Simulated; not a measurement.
A series of calculations on CH₅Ga

## 1. Relaxation

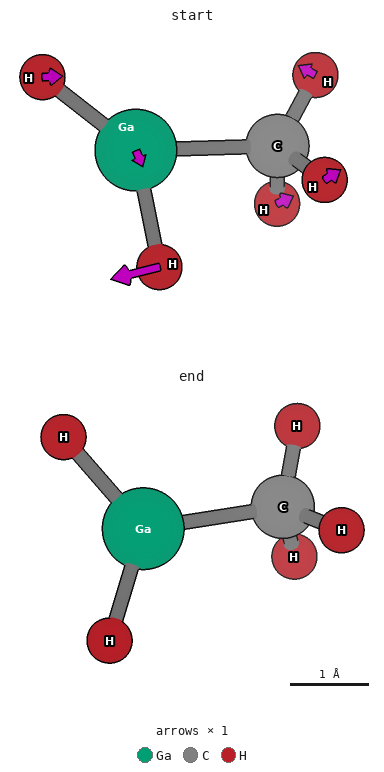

The structure of CH$_{5}$Ga before (top) and after (bottom) a relaxation, at one scale. The purple arrows give the displacements, at their true length.

The picture is a ball-and-stick view, seen at a tilt.

The run was meant to prepare an end point of a later path (reaction) calculation, from a guessed geometry; whether the relaxed structure still is that end point isn't judged here.

The calculation used RKS PBE0/def2-SVP. Set-up: no spin polarisation; force threshold 0.03 eV/Å; at most 50 steps.

Question: Summarise the run.

Answer: After 5 geometry steps the energy has fallen by 57.6 kJ/mol. The largest force component goes from 1.5 to 0.017 eV/Å. The largest move after the best rigid fit is that of an H atom, 0.71 Å. By element the largest moves are H 0.71 Å, Ga 0.25 Å, C 0.07 Å. Near-neighbour distances that change, for instance: Ga–H 1.549 → 1.575 Å, C–Ga 1.958 → 1.967 Å. Bond angles that change, for instance: C–Ga–H 83.9° → 119.5°, C–Ga–H 139.9° → 121.7°, H–Ga–H 136.2° → 118.8°. The run took 7.9 s on 1 thread of Intel(R) Xeon(R) 6975P-C (Granite Rapids), with other jobs on the host, peak memory 0.15 GiB.

## 2. Relaxation

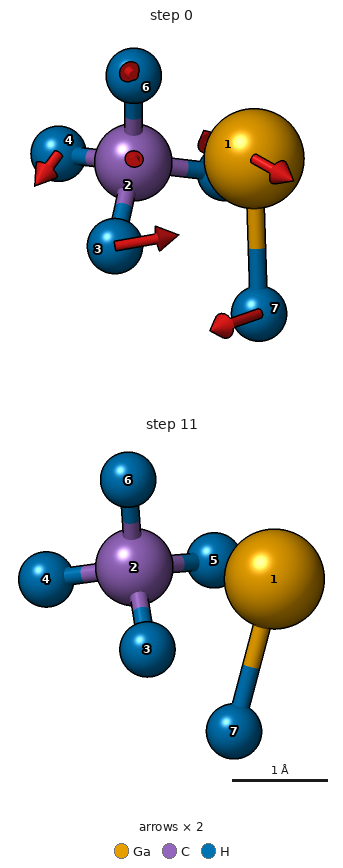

The structure of CH5Ga before (top) and after (bottom) a relaxation, at one scale. The red arrows give the displacements, magnified 2 times.

Style: ball-and-stick. Shown from a free direction.

The run was meant to prepare an end point of a later path (reaction) calculation, from a guessed geometry; whether the relaxed structure still is that end point isn't judged here.

Computed with RKS PBE0/def2-SVP.

Input file:
```yaml
crystal:
  periodic: [false, false, false]
  atoms:
    - { symbol: Ga, position_ang: [-0.147703, 0.047525, -1.085088] }
    - { symbol: C, position_ang: [1.513241, -0.030524, 1.628916] }
    - { symbol: H, position_ang: [0.526782, -0.514909, 1.658248] }
    - { symbol: H, position_ang: [2.150926, -0.466372, 2.410115] }
    - { symbol: H, position_ang: [1.391832, 1.045658, 1.812518] }
    - { symbol: H, position_ang: [2.000041, -0.186697, 0.649702] }
    - { symbol: H, position_ang: [-1.377718, 0.10532, 0.063289] }
basis:
  gaussian: { orbitals: def2-SVP }
hamiltonian:
  xc: pbe0
relax:
  f_tol: 0.03
  max_steps: 50
```

Run as
```bash
dft run input.yaml --threads 1 --pin off --max-ram 2048MiB --backend cpu --events-out ev --progress --plain --runs-dir out
```

Question: Summarise the run.

Answer: The largest move after the best rigid fit is that of H7, 0.41 Å. Largest moves by element: H 0.41 Å, Ga 0.31 Å, C 0.11 Å. After 9 accepted moves (11 points after the start) the energy has fallen by 0.52 kcal/mol. The largest force component goes from 0.15 to 0.018 eV/Å. The line search rejected the trial steps at points 2, 8 of the run, counted from 0. The forces were under the threshold at step 3 (counted from 0), but the run went on from there. Cost: 15 s on 1 thread of Intel(R) Xeon(R) 6975P-C (Granite Rapids), with other jobs on the host, peak memory 0.15 GiB.

Limits of the set-up: the start holds two separate molecules, 2.6 Å apart at their closest, whose relative position is a soft coordinate and is computed without a dispersion correction.

## 3. Path

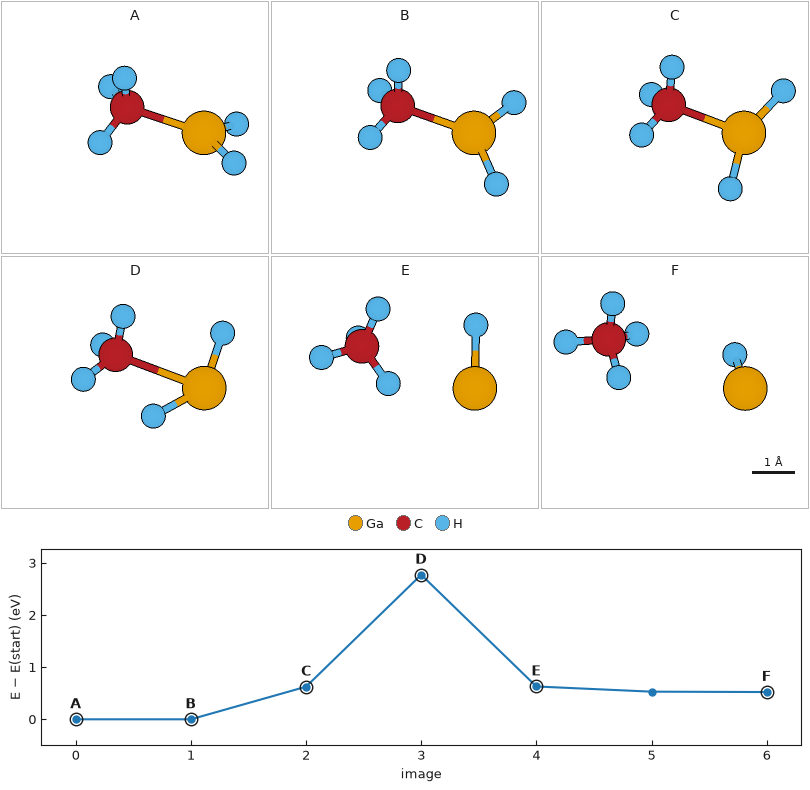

NEB run on CH5Ga. Images are numbered from 0 (start) to 6 (end). Frames A to F are images 0, 1, 2, 3, 4, 6. Style: ball-and-stick. Shown from a free direction.

The calculation used RKS PBE0/def2-SVP. Settings: 5 movable images; climbing image; force threshold 0.05 eV/Å; iteration limit 60; starting path through a guess of the saddle point.

> Read off the barrier and say what moves.

Breaking: C–Ga (1.97 → 3.52 Å), Ga–H (1.58 → 3.21 Å). Forming: C–H (3.07 → 1.10 Å). The energy climbs by 2.77 eV to image 3 and then falls by 2.25 eV, so the end point sits at +0.52 eV. The band converged in 17 iterations, with a climbing image at the top.
